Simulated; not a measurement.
## NO on Ir(111): change of the work function

Wanted: Δφ(θ) for NO/Ir(111), starting from the bridge site.

Method: plane-wave DFT, PBE, built-in PAW, in the first sound run; inputs show where later runs differ.

### 1. The starting structure

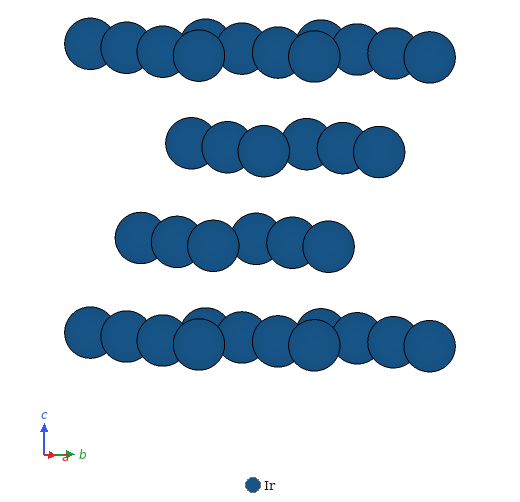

The cell as given, from the side, with the c axis up (iridium blue). 3×2×1 cells are drawn. Some periodic images of atoms are drawn too.

The cell holds 4 atoms: 4 Ir. Cell: a = 2.715 Å, b = 2.715 Å, c = 24.651 Å, α = 90.0°, β = 90.0°, γ = 60.0°. Vacuum lies along c.

### 2. The clean slab

The bare slab comes first, as the zero from which every change is counted. The two lowest layers are held at bulk places and the upper ones relax. The dipole correction removes the false field that a one-sided slab makes across the periodic vacuum, so each face gets a flat vacuum level of its own.

Contents of input.yaml:

```yaml
crystal:
  lattice:
    - [2.7152900398, 0.0, 0.0]
    - [1.3576450199, 2.3515101531, 0.0]
    - [0.0, 0.0, 24.6510751011]
  atoms:
    - { symbol: Ir, position: [0.0, 0.0, 0.3650956383] }
    - { symbol: Ir, position: [0.3333333333, 0.3333333333, 0.4550318794] }
    - { symbol: Ir, position: [0.6666666667, 0.6666666667, 0.5449681206] }
    - { symbol: Ir, position: [0.0, 0.0, 0.6349043617] }
kpoints:
  mp_grid: { grid: [13, 13, 1] }
hamiltonian:
  xc: pbe
scf:
  occupations: { method: fermi_dirac, width: 0.1 }
  convergence: { dr2_threshold: 1.0e-08 }
efield:
  axis: 3
  dipole_correction: true
  ramp_position: 0.97
  ramp_width: 0.06
relax:
  f_tol: 0.02
  max_steps: 60
  constraints: [{ sites: [0, 1] }]
output:
  write_potential: true
  write_density: true
  volumetric_format: npy
```

Command:

```sh
$ dft run input.yaml --threads 4 --pin off --max-ram 12288MiB --backend cpu --events-out ev --progress --plain --runs-dir out
```

Numbers of over 12 decimals in the logs are rounded to 6 here.

Output:

```text
Engine: dft, aarch64-unknown-linux-gnu
Pseudopotentials: kind: paw
Pseudopotential: Ir, paw, valence charge 17, recommended cutoff 420 eV (normal), Ir.paw
Functional definition: PBE
  parameter kappa = 0.804
  parameter beta = 0.066725
  exchange = pbe_x(kappa = kappa, mu = beta*pi^2/3)
  correlation = pbe_c(beta = beta)
Crystal: 4 atoms, lattice volume = 157.398 Å³
Basis set: ecut = 420 eV, 3101 PW (Γ), exchange–correlation on 40×40×360 points (8 copies of the dense FFT grid, shifted against one another)
Bands: 41, of which v1, the nominal top of the filled ones, is band 34 counted from 1 (33 counted from 0)
Symmetry: 6 space group operations
k-points: 21 of 169 (time reversal used)
Non-local potential: Ir, projectors of the file, l = 0: 3, l = 1: 2, l = 2: 2, l = 3: 1
PAW form: soft (Blöchl's): semilocal exchange-correlation on the pseudo side does not see the compensation charge
PAW one-centre angular grid: Ir, 590 points (default); XC on 64 Gauss nodes
Initial density: superposition of atomic densities (neutral atoms: chi_scale 0, normalization atom), corrected by the library's trained network
Initial wavefunctions: pseudopotential atomic-orbital guess
Functional: x = pbe(κ = 0.804, μ = 0.219515), c = pbe(β = 0.066725)
SCF iter   1: F=—  HF=-47739.526594 eV  |F-HF|=—  |Δ(HF+E_count)|=         —  Δρ=7.51e-3  dr2=5.66e-1  ethr=1.77e-3  p=0.000 e·Å  D=9.34e-15 V/Å  ΔV_dip=-0.00 eV  dr2_dipole=1.02e-7  V_vac-E_F(+/−)=5.19/5.19 eV  ⟨swp⟩=7.9  Hψ=3938  notcnv=0  defer=2
efield: sawtooth ramp at fractional position 0.9700 (set: `efield.ramp_position`, or a place that a band, a saddle search or an elastic batch's reference lends), width 0.0600; the density the first Hamiltonian is built on has a dipole p = 0.000 e·Å; the dipole correction subtracts the counter field D = 9.34e-15 V/Å, which shifts the + side's vacuum level by -0.00 eV against the − side's; the planar-averaged density in the ramp window peaks in size at 1.1e-5 e/Å³
preconditioner: auto → LDOS  [metal: Δε(μ)=0.042 eV  Ē_g=6.292 eV  σ=0.100 eV  W_gap=0.10  n_scr=18 (ndim 8)  ℏωp=17.8 eV  f_vac=0.579  D(μ)=4.60/eV (n_scr^D=18)  β→1.0]
SCF iter   2: F=—  HF=-47739.515325 eV  |F-HF|=—  |Δ(HF+E_count)|=   1.13e-2  Δρ=2.57e-3  dr2=8.39e-3  ethr=8.32e-4  p=0.000 e·Å  D=1.37e-5 V/Å  ΔV_dip=-0.00 eV  dr2_dipole=2.16e-7  V_vac-E_F(+/−)=5.44/5.44 eV  ⟨swp⟩=1.9  Hψ=1062  notcnv=0  defer=4
SCF iter   3: F=—  HF=-47739.513470 eV  |F-HF|=—  |Δ(HF+E_count)|=   1.85e-3  Δρ=1.49e-3  dr2=3.43e-3  ethr=1.23e-5  p=-0.000 e·Å  D=-2.65e-6 V/Å  ΔV_dip=0.00 eV  dr2_dipole=3.88e-10  V_vac-E_F(+/−)=5.51/5.51 eV  ⟨swp⟩=3.8  Hψ=2061  notcnv=0  defer=4
SCF iter   4: F=—  HF=-47739.512663 eV  |F-HF|=—  |Δ(HF+E_count)|=   8.07e-4  Δρ=1.24e-4  dr2=7.13e-5  ethr=5.04e-6  p=-0.000 e·Å  D=-1.67e-6 V/Å  ΔV_dip=0.00 eV  dr2_dipole=1.77e-15  V_vac-E_F(+/−)=5.49/5.49 eV  ⟨swp⟩=2.0  Hψ=1225  notcnv=0  defer=4
SCF iter   5: F=—  HF=-47739.512668 eV  |F-HF|=—  |Δ(HF+E_count)|=   4.75e-6  Δρ=4.36e-5  dr2=6.31e-6  ethr=1.05e-7  p=-0.000 e·Å  D=-1.12e-6 V/Å  ΔV_dip=0.00 eV  dr2_dipole=3.65e-11  V_vac-E_F(+/−)=5.50/5.50 eV  ⟨swp⟩=3.2  Hψ=1756  notcnv=0  defer=4
SCF iter   6: F=—  HF=-47739.512651 eV  |F-HF|=—  |Δ(HF+E_count)|=   1.64e-5  Δρ=1.70e-5  dr2=6.61e-7  ethr=9.29e-9  p=-0.000 e·Å  D=-6.19e-7 V/Å  ΔV_dip=0.00 eV  dr2_dipole=3.66e-11  V_vac-E_F(+/−)=5.50/5.50 eV  ⟨swp⟩=2.1  Hψ=1289  notcnv=0  defer=4
SCF iter   7: F=—  HF=-47739.512652 eV  |F-HF|=—  |Δ(HF+E_count)|=   4.14e-7  Δρ=8.10e-6  dr2=3.55e-7  ethr=9.73e-10  p=-0.000 e·Å  D=-3.32e-7 V/Å  ΔV_dip=0.00 eV  dr2_dipole=6.57e-12  V_vac-E_F(+/−)=5.50/5.50 eV  ⟨swp⟩=3.2  Hψ=1814  notcnv=0  defer=4
SCF iter   8: F=—  HF=-47739.512652 eV  |F-HF|=—  |Δ(HF+E_count)|=   5.26e-8  Δρ=2.36e-6  dr2=1.71e-8  ethr=5.22e-10  p=-0.000 e·Å  D=-1.37e-7 V/Å  ΔV_dip=0.00 eV  dr2_dipole=1.81e-13  V_vac-E_F(+/−)=5.50/5.50 eV  ⟨swp⟩=2.0  Hψ=1235  notcnv=0  defer=4
SCF iter   9: F=-47739.512652 eV  HF=-47739.512652 eV  |F-HF|=6.59e-9  |Δ(HF+E_count)|=   5.80e-8  Δρ=4.69e-7  dr2=3.18e-10  ethr=1.47e-11  p=-0.000 e·Å  D=-2.96e-8 V/Å  ΔV_dip=0.00 eV  dr2_dipole=9.20e-14  V_vac-E_F(+/−)=5.50/5.50 eV  ⟨swp⟩=11.0  Hψ=6484  notcnv=0
SCF 1 converged in 9 iterations: F = -47739.512652 eV  dr2 = 3.18e-10
  greatest PAW one-centre occupation: 1.000 electrons in one spin orbital (limit 2), on the Ir atom at site 2 (counted from 0), in its partial waves of l = 0
relax step   1: F+E_penalty+E_count = -47739.51265183 eV  Δ(F+E_penalty+E_count) = +0.000e0 eV  max|allowed force component| = 1.219e-1 eV/Å  Δτ_max = 0.0000 Å  (9 SCF iters, accepted)
Initial density: handed on by an earlier stage of this run
Initial wavefunctions: those handed on with the density
iter 1 solved again at ethr=1.31e-4 eV; its pass at ethr=3.10e-3 eV (dr2=8.94e-2 eV) is discarded
SCF iter   1: F=—  HF=-47739.513432 eV  |F-HF|=—  |Δ(HF+E_count)|=         —  Δρ=2.33e-3  dr2=8.23e-2  ethr=1.31e-4  p=-0.000 e·Å  D=-2.95e-7 V/Å  ΔV_dip=0.00 eV  dr2_dipole=3.34e-2  V_vac-E_F(+/−)=5.49/5.49 eV  ⟨swp⟩=1.8  Hψ=2480  notcnv=0  defer=4
efield: sawtooth ramp at fractional position 0.9700 (set: `efield.ramp_position`, or a place that a band, a saddle search or an elastic batch's reference lends), width 0.0600; the density the first Hamiltonian is built on has a dipole p = -0.000 e·Å; the dipole correction subtracts the counter field D = -2.95e-7 V/Å, which shifts the + side's vacuum level by +0.00 eV against the − side's; the planar-averaged density in the ramp window peaks in size at 2.7e-6 e/Å³
preconditioner: auto → LDOS  [metal: Δε(μ)=0.064 eV  Ē_g=6.335 eV  σ=0.100 eV  W_gap=0.16  n_scr=18 (ndim 8)  ℏωp=17.8 eV  f_vac=0.582  D(μ)=4.81/eV (n_scr^D=18)  β→1.0]
SCF iter   2: F=—  HF=-47739.512638 eV  |F-HF|=—  |Δ(HF+E_count)|=   7.94e-4  Δρ=8.56e-4  dr2=2.51e-3  ethr=1.21e-4  p=0.001 e·Å  D=1.72e-3 V/Å  ΔV_dip=-0.04 eV  dr2_dipole=1.53e-4  V_vac-E_F(+/−)=5.46/5.51 eV  ⟨swp⟩=1.9  Hψ=1005  notcnv=0  defer=4
SCF iter   3: F=—  HF=-47739.511946 eV  |F-HF|=—  |Δ(HF+E_count)|=   6.91e-4  Δρ=4.97e-4  dr2=1.69e-3  ethr=3.69e-6  p=0.000 e·Å  D=4.83e-4 V/Å  ΔV_dip=-0.01 eV  dr2_dipole=1.76e-5  V_vac-E_F(+/−)=5.49/5.50 eV  ⟨swp⟩=3.1  Hψ=1904  notcnv=0  defer=4
SCF iter   4: F=—  HF=-47739.511632 eV  |F-HF|=—  |Δ(HF+E_count)|=   3.15e-4  Δρ=7.92e-5  dr2=3.46e-5  ethr=2.49e-6  p=0.001 e·Å  D=8.30e-4 V/Å  ΔV_dip=-0.02 eV  dr2_dipole=6.05e-7  V_vac-E_F(+/−)=5.48/5.50 eV  ⟨swp⟩=2.0  Hψ=1244  notcnv=0  defer=4
SCF iter   5: F=—  HF=-47739.511641 eV  |F-HF|=—  |Δ(HF+E_count)|=   9.68e-6  Δρ=4.03e-5  dr2=6.57e-6  ethr=5.09e-8  p=0.001 e·Å  D=7.62e-4 V/Å  ΔV_dip=-0.02 eV  dr2_dipole=1.28e-7  V_vac-E_F(+/−)=5.48/5.50 eV  ⟨swp⟩=2.8  Hψ=1555  notcnv=0  defer=4
SCF iter   6: F=—  HF=-47739.511629 eV  |F-HF|=—  |Δ(HF+E_count)|=   1.23e-5  Δρ=1.01e-5  dr2=3.28e-7  ethr=9.66e-9  p=0.001 e·Å  D=7.06e-4 V/Å  ΔV_dip=-0.02 eV  dr2_dipole=9.81e-9  V_vac-E_F(+/−)=5.49/5.50 eV  ⟨swp⟩=2.1  Hψ=1286  notcnv=0  defer=4
SCF iter   7: F=—  HF=-47739.511629 eV  |F-HF|=—  |Δ(HF+E_count)|=   2.33e-7  Δρ=3.75e-6  dr2=2.55e-8  ethr=4.83e-10  p=0.001 e·Å  D=6.88e-4 V/Å  ΔV_dip=-0.02 eV  dr2_dipole=4.52e-11  V_vac-E_F(+/−)=5.49/5.50 eV  ⟨swp⟩=2.9  Hψ=1531  notcnv=0  defer=4
SCF iter   8: F=-47739.511629 eV  HF=-47739.511629 eV  |F-HF|=3.09e-9  |Δ(HF+E_count)|=   8.26e-8  Δρ=9.43e-7  dr2=5.51e-9  ethr=1.47e-11  p=0.001 e·Å  D=6.76e-4 V/Å  ΔV_dip=-0.02 eV  dr2_dipole=4.14e-10  V_vac-E_F(+/−)=5.49/5.50 eV  ⟨swp⟩=10.9  Hψ=6505  notcnv=0
SCF 2 converged in 8 iterations: F = -47739.511629 eV  dr2 = 5.51e-9
relax step   2: F+E_penalty+E_count = -47739.51162918 eV  Δ(F+E_penalty+E_count) = +1.023e-3 eV  max|allowed force component| = 1.867e-1 eV/Å  Δτ_max = 0.0364 Å  (8 SCF iters, rejected (line search))
SCF iter   1: F=—  HF=-47739.514131 eV  |F-HF|=—  |Δ(HF+E_count)|=         —  Δρ=1.44e-3  dr2=3.02e-2  ethr=4.57e-4  p=0.001 e·Å  D=6.76e-4 V/Å  ΔV_dip=-0.02 eV  dr2_dipole=1.21e-2  V_vac-E_F(+/−)=5.49/5.51 eV  ⟨swp⟩=2.8  Hψ=1456  notcnv=0  defer=4
efield: sawtooth ramp at fractional position 0.9700 (set: `efield.ramp_position`, or a place that a band, a saddle search or an elastic batch's reference lends), width 0.0600; the density the first Hamiltonian is built on has a dipole p = 0.001 e·Å; the dipole correction subtracts the counter field D = 6.76e-4 V/Å, which shifts the + side's vacuum level by -0.02 eV against the − side's; the planar-averaged density in the ramp window peaks in size at 2.3e-6 e/Å³
preconditioner: auto → LDOS  [metal: Δε(μ)=0.061 eV  Ē_g=6.309 eV  σ=0.100 eV  W_gap=0.15  n_scr=18 (ndim 8)  ℏωp=17.8 eV  f_vac=0.581  D(μ)=4.80/eV (n_scr^D=18)  β→1.0]
SCF iter   2: F=—  HF=-47739.513781 eV  |F-HF|=—  |Δ(HF+E_count)|=   3.49e-4  Δρ=5.16e-4  dr2=8.42e-4  ethr=4.44e-5  p=-0.000 e·Å  D=-1.42e-4 V/Å  ΔV_dip=0.00 eV  dr2_dipole=2.34e-5  V_vac-E_F(+/−)=5.50/5.50 eV  ⟨swp⟩=2.0  Hψ=1161  notcnv=0  defer=4
SCF iter   3: F=—  HF=-47739.513550 eV  |F-HF|=—  |Δ(HF+E_count)|=   2.31e-4  Δρ=3.27e-4  dr2=7.04e-4  ethr=1.24e-6  p=0.000 e·Å  D=4.46e-4 V/Å  ΔV_dip=-0.01 eV  dr2_dipole=7.87e-6  V_vac-E_F(+/−)=5.49/5.50 eV  ⟨swp⟩=3.0  Hψ=1916  notcnv=0  defer=4
SCF iter   4: F=—  HF=-47739.513424 eV  |F-HF|=—  |Δ(HF+E_count)|=   1.26e-4  Δρ=4.95e-5  dr2=1.22e-5  ethr=1.04e-6  p=0.000 e·Å  D=2.20e-4 V/Å  ΔV_dip=-0.01 eV  dr2_dipole=2.18e-8  V_vac-E_F(+/−)=5.50/5.50 eV  ⟨swp⟩=2.0  Hψ=1254  notcnv=0  defer=4
SCF iter   5: F=—  HF=-47739.513410 eV  |F-HF|=—  |Δ(HF+E_count)|=   1.42e-5  Δρ=2.37e-5  dr2=2.40e-6  ethr=1.79e-8  p=0.000 e·Å  D=2.48e-4 V/Å  ΔV_dip=-0.01 eV  dr2_dipole=4.33e-8  V_vac-E_F(+/−)=5.50/5.50 eV  ⟨swp⟩=3.0  Hψ=1607  notcnv=0  defer=4
SCF iter   6: F=—  HF=-47739.513410 eV  |F-HF|=—  |Δ(HF+E_count)|=   4.10e-7  Δρ=6.18e-6  dr2=1.65e-7  ethr=3.53e-9  p=0.000 e·Å  D=2.70e-4 V/Å  ΔV_dip=-0.01 eV  dr2_dipole=6.32e-12  V_vac-E_F(+/−)=5.50/5.50 eV  ⟨swp⟩=2.0  Hψ=1237  notcnv=0  defer=4
SCF iter   7: F=-47739.513410 eV  HF=-47739.513410 eV  |F-HF|=3.38e-8  |Δ(HF+E_count)|=   1.10e-7  Δρ=2.28e-6  dr2=8.01e-9  ethr=1.47e-11  p=0.000 e·Å  D=2.76e-4 V/Å  ΔV_dip=-0.01 eV  dr2_dipole=2.63e-11  V_vac-E_F(+/−)=5.50/5.50 eV  ⟨swp⟩=9.6  Hψ=7465  notcnv=0
SCF 3 converged in 7 iterations: F = -47739.513410 eV  dr2 = 8.01e-9
relax step   3: F+E_penalty+E_count = -47739.51341019 eV  Δ(F+E_penalty+E_count) = -7.584e-4 eV  max|allowed force component| = 2.249e-3 eV/Å  Δτ_max = 0.0142 Å  (7 SCF iters, accepted)
NSCF: frozen V_eff on 21 k-points
the band table was solved once a step of the walk had ended and its energy, with any forces and stress, was formed, with the checks that follow a solve (4188 applications of the Hamiltonian). They found nothing against the state; the energy, forces and stress were not computed again (output.eigenvalues in the input reference)
WARN: The input density's exchange-correlation potential varies sharply where the density is thin. Do not read a vacuum level from v_tot or v_xc, or from such a field of the output density. On a cell that repeats whose density bears no net charge and no dipole along the vacuum's axis use v_es (v_loc + v_h of the components); under efield.dipole_correction with no amplitude use v_es + v_field, which holds any external [...]
SCF converged after 7 iterations
Free energy (F): -47739.513410 eV
Harris-Foulkes:  -47739.513410 eV  (|F-HF|=3.38e-8)
Internal energy: -47739.356652 eV  (E = F + TS)
E sigma→0 (E₀):  -47739.435031 eV
Entropy (-TS):   -0.156758 eV (-39.190 meV/atom)
Fermi energy:    5.732426 eV
Dipole field:    D = 0.000269 V/Å  (p = 0.000234 e·Å, saw-weighted, corrected)
Work function:   Φ+ = 5.4952 eV   Φ− = 5.5018 eV
Levels:          The Fermi level and band energies are counted from a zero that moves with the ramp; work functions are not
--- Per-component energies (eV) ---
  E_band       = -1671.883493
  E_kinetic    = 2486.273296
  E_local      = -117396.036937  (includes V_loc(G=0)·N_el)
  E_nonlocal   = 291.673153
  E_hartree    = 57534.790507
  E_xc         = -1068.594072
  E_vxc        = -1195.853088  (∫ρ·V_xc dr)
  E_paw        = -36893.580824  (= ΣΔE_a)
  E_vpaw       = -927.511901  (= ΣTr[D̂ρ^β])
  E_aug_tail   = 0.000219  (compensation charges beyond the density's cutoff)
  E_efield     = 0.000000  (sawtooth field / dipole correction)
  E_vefield    = 0.000076  (∫n·V_field dr)
  E_ewald      = 47306.118006
  E_smearing   = -0.156758  (= −TS)
  E_closure    = 0.000000  (closes the sum)
  Σ components = -47739.513410   (vs F -47739.513410, Δ=0.00e0)
--- Forces (eV/Å), atoms counted from 1 ---
  atom   1  Ir     0.00000000    -0.00000000     0.11581575
  atom   2  Ir     0.00000000    -0.00000000    -0.11803108
  atom   3  Ir     0.00000000     0.00000000    -0.00003717
  atom   4  Ir     0.00000000     0.00000000     0.00224876
  max |Σ_I F_I| component: 3.74e-6 eV/Å
--- Band table (eV; the first three rows and the last of 21) ---
  k-point 0: bands = [... 30 lower, 2.8529, 4.5433, 4.5433, 4.9120, 4.9120, 5.0242, 5.8655, 5.8655, ... 3 higher]
  k-point 1: bands = [... 30 lower, 3.0271, 4.3391, 4.3957, 4.4611, 4.9328, 4.9567, 5.2780, 5.8642, ... 3 higher]
  k-point 2: bands = [... 30 lower, 3.5191, 3.7535, 3.9292, 4.2812, 4.4987, 4.9713, 5.7164, 5.8571, ... 3 higher]
  k-point 20: bands = [... 30 lower, 4.4282, 4.4427, 5.4788, 6.0284, 6.1730, 6.4038, 10.6295, 11.7489, ... 3 higher]
--- Relaxed structure (3 steps of the walk, 2 accepted, 0 SCFs on fresh bases) ---
  F+E_penalty+E_count = -47739.51341019 eV   max|allowed force component| = 2.249e-3 eV/Å
  atoms:
    - { symbol: Ir, position: [0.0, 0.0, 0.365096] }
    - { symbol: Ir, position: [0.333333, 0.333333, 0.4550318794] }
    - { symbol: Ir, position: [0.666667, 0.666667, 0.544868] }
    - { symbol: Ir, position: [-6.727098735211761e-19, 0, 0.634326] }
```

It took 11 s on 4 threads of Arm Neoverse V1, shared host; peak memory 0.48 GiB.

Relaxation path:

| step | energy less that of the first step (eV) | largest force component (eV/Å) |
| --- | --- | --- |
| 1 | 0.0000 | 0.1219 |
| 2 | 0.0010 | 0.1867 |
| 3 | -0.0008 | 0.0022 |

Relaxation step 2 was tried and not accepted.

The run keeps the 6 symmetry operations that it works with, so distortions that break them were not tested.

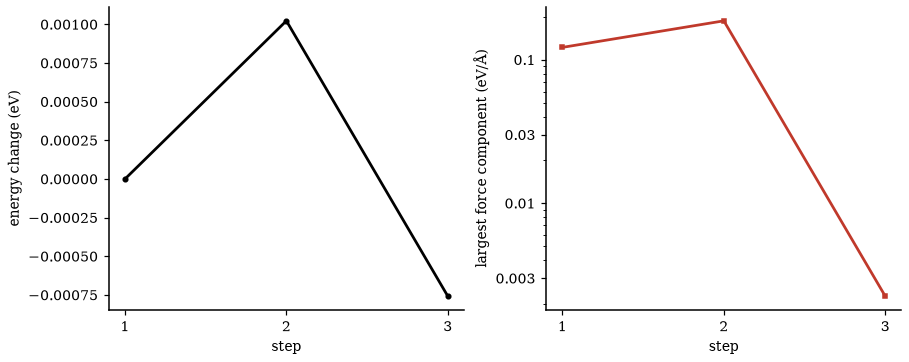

Energy and largest force along the relaxation.

The atoms that moved most (Å):

| atom | dx | dy | dz | length |
| --- | --- | --- | --- | --- |
| Ir4 | 0.000 | 0.000 | -0.014 | 0.014 |

Final coordinates:

```xyz
4
Lattice="2.7153 0.0000 0.0000 1.3576 2.3515 0.0000 0.0000 0.0000 24.6511" Properties=species:S:1:pos:R:3
Ir    0.0000    0.0000    9.0000
Ir    1.3576    0.7838   11.2170
Ir    2.7153    1.5677   13.4316
Ir    0.0000    0.0000   15.6368
```

Numbers from this step:

```
energy at zero smearing   : -47739.4350 eV
work function, upper face : 5.495 eV
dipole along the normal   : 2.34e-4 e·Å
```

Running mean over 2.217 Å of the planar mean; the ramp of the sawtooth is left out. Table of electron's electrostatic potential energy less the Fermi level by z:

| z (Å) | electron's electrostatic potential energy less the Fermi level (eV) |
| --- | --- |
| 4 | 5.50 |
| 6 | 5.43 |
| 8 | -5.47 |
| 10 | -13.3 |
| 12 | -13.6 |
| 14 | -13.6 |
| 16 | -11.7 |
| 18 | 5.05 |
| 20 | 5.49 |

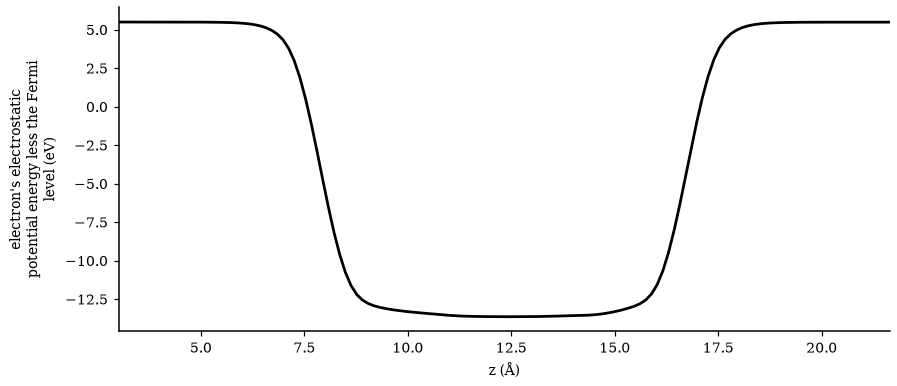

Electron's electrostatic potential energy less the Fermi level, plotted against z.

The relaxation took 3 steps and lowered the energy by 7.6e-4 eV; the largest force on the free atoms ends at 0.0022 eV/Å.

The work function of the upper face is 5.50 eV.

(Continued in part 2 of 5.)

[Logs are printed without paths, hosts, clocks, repeated set-up lines and the standing remarks that a program may print on its own settings, such as how far it seeks lower states.]

[Hosts, paths, dates, database ids (printed as entryN), source tags and the programs' standing remarks are cut or masked in the printed files.]

[Maps of the electrostatic potential energy from the program leave out the sawtooth potential of an applied field or a dipole correction, so their vacuum need not be flat; planar profiles and work functions include it.]
